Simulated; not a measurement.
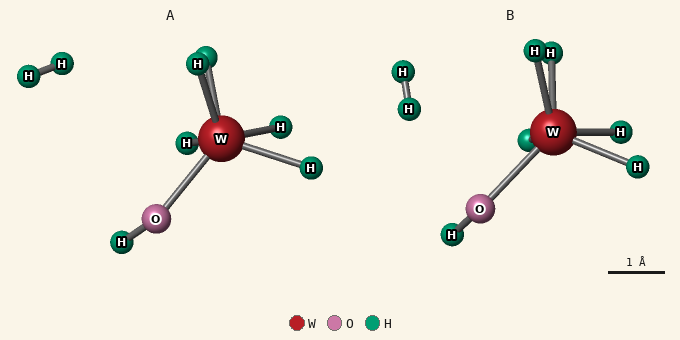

Two geometries of WH8O, drawn at one scale. One is the start of a relaxation, the other its converged end. A ball-and-stick model, seen face on.

All numbers below come from RKS PBE-D4/def2-TZVP. (no spin polarisation; force threshold 0.03 eV/Å; at most 50 steps)

Question: Which geometry has the lower energy?

Answer: Structure A is the relaxed one. The run was meant to prepare an end point of a later path (reaction) calculation, from a guessed geometry; whether the relaxed structure still is that end point isn't judged here. The largest move after the best rigid fit is that of an H atom, 0.95 Å. By element the largest moves are H 0.95 Å, O 0.35 Å, W 0.19 Å. Some distances before and after: H–W 2.617 → 3.643 Å, H–W 2.916 → 3.227 Å, O–W 1.916 → 1.876 Å, H–H 0.715 → 0.753 Å. Bond angles that change, for instance: O–W–H 114.4° → 110.7°, H–W–H 109.4° → 112.7°, W–O–H 126.7° → 128.8°. The energy falls by 0.152 eV in 20 accepted moves (23 points after the start). Largest force component: 1.3 eV/Å at the start, 0.0076 eV/Å at the end. The line search rejected the trial steps at points 5, 19, 21 of the run, counted from 0. The forces were under the threshold at step 17 (counted from 0), but the run went on from there.

Limits of the set-up: the start holds two separate molecules, 2.2 Å apart at their closest, whose relative position is a soft coordinate.

The PBE-D4/def2-TZVP relaxation behind this (10 atoms in its input) took 26 s of wall time on 4 threads of Arm Neoverse V1, with a peak memory of 0.19 GiB. Launch command: `dft run input.yaml --threads 4 --pin off --max-ram 5120MiB --backend cpu --events-out ev --progress --plain --runs-dir out`. The host was shared, so the time is rough. The program was a development build.
